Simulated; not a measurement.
C2H6FGaO

Input

```
crystal:
  periodic: [false, false, false]
  atoms:
    - { symbol: C, position_ang: [0.32784, -0.29749, 1.28239] }
    - { symbol: C, position_ang: [-0.91967, 0.25595, 0.60639] }
    - { symbol: O, position_ang: [-0.75416, 0.36488, -0.79394] }
    - { symbol: Ga, position_ang: [0.42456, 0.11723, -2.02793] }
    - { symbol: F, position_ang: [2.07135, -0.41274, -1.77925] }
    - { symbol: H, position_ang: [0.17843, -0.37764, 2.35654] }
    - { symbol: H, position_ang: [1.17388, 0.36226, 1.07988] }
    - { symbol: H, position_ang: [0.55474, -1.28321, 0.87117] }
    - { symbol: H, position_ang: [-1.15319, 1.25229, 1.00047] }
    - { symbol: H, position_ang: [-1.77581, -0.40406, 0.79271] }
    - { symbol: H, position_ang: [-0.12797, 0.42253, -3.38844] }
basis:
  gaussian: { orbitals: def2-SVP }
hamiltonian:
  xc: pbe
  dispersion: d4
relax:
  f_tol: 0.02
  max_steps: 50
output:
  orbitals: {}
```

Launched as:

```sh
dft run input.yaml --threads 2 --pin off --max-ram 3072MiB --backend cpu --events-out ev --progress --plain --runs-dir out
```

The fields are those of the relaxed geometry.

Level of theory: RKS PBE-D4/def2-SVP.

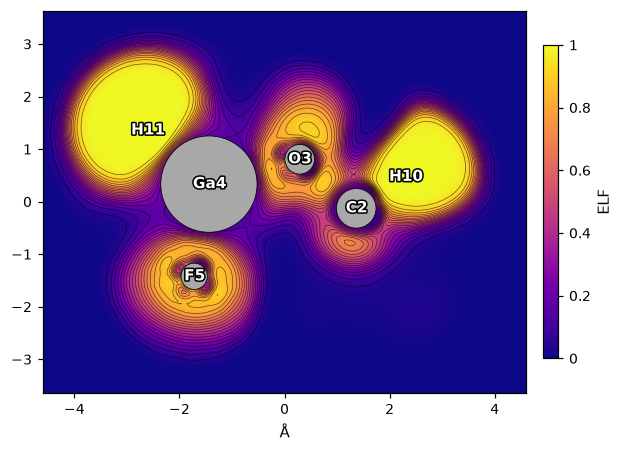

Figure 1. ELF on the plane of atoms O3, Ga4 and H11. Grey discs cover the atomic cores.

**Read the bonding off the picture.**

Atoms in the plane: C, O, Ga, F and H.
C–O (1.43 Å): the ELF peaks at about 0.90 between the atoms: a shared but strongly polarised pair.
Ga–F (1.78 Å): the ELF peaks at about 0.80 in the valence shell of F, 0.5 Å from its nucleus, and is about 0.20 at the midpoint.
Ga–O (1.79 Å): the ELF peaks at about 0.85 in the valence shell of O, 0.6 Å from its nucleus, and is about 0.25 at the midpoint.
C–H (1.11 Å): the ELF climbs to about 1 towards the hydrogen, as it does in any bond to H (an ordinary covalent bond to hydrogen).
Ga–H (1.55 Å): the ELF climbs to about 1 towards the hydrogen.
The ELF also peaks beside F5 and O3, away from the bonds: lone-pair regions.

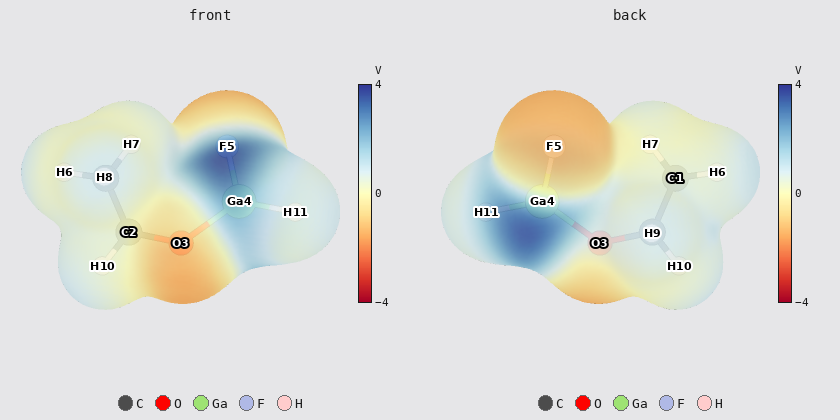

Figure 2. The molecular electrostatic potential painted on the density surface at 0.004 e/bohr³, seen from the front and from behind; red is negative and blue positive.

**Describe the electrostatic potential map.**

The most negative region (about −1.5 V, or −35 kcal/mol for a unit charge) lies over O3, the most positive (about +3.5 V, or +81 kcal/mol for a unit charge) over Ga4. O3 is a likely acceptor of a hydrogen bond.

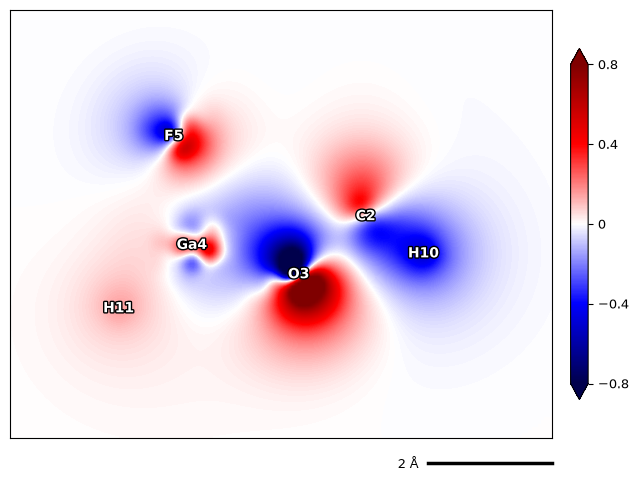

Figure 3. The HOMO−1 on the plane of atoms C2, O3 and Ga4 (values in Å⁻³ᐟ²; the overall sign is arbitrary).

**Describe this orbital and give its energy.**

Its weight (Hirshfeld) is mainly on O3 (about 50 %), C2 (about 15 %), H10 (about 10 %), Ga4 (about 5 %), F5 (about 5 %) and C1 (about 5 %). Its energy is −6.75 eV.

The PBE-D4/def2-SVP relaxation behind this (11 atoms in its input) took 55 s of wall time on 2 threads of Arm Neoverse V1, with a peak memory of 0.16 GiB. The host was shared, so the time is rough. The program was a development build.
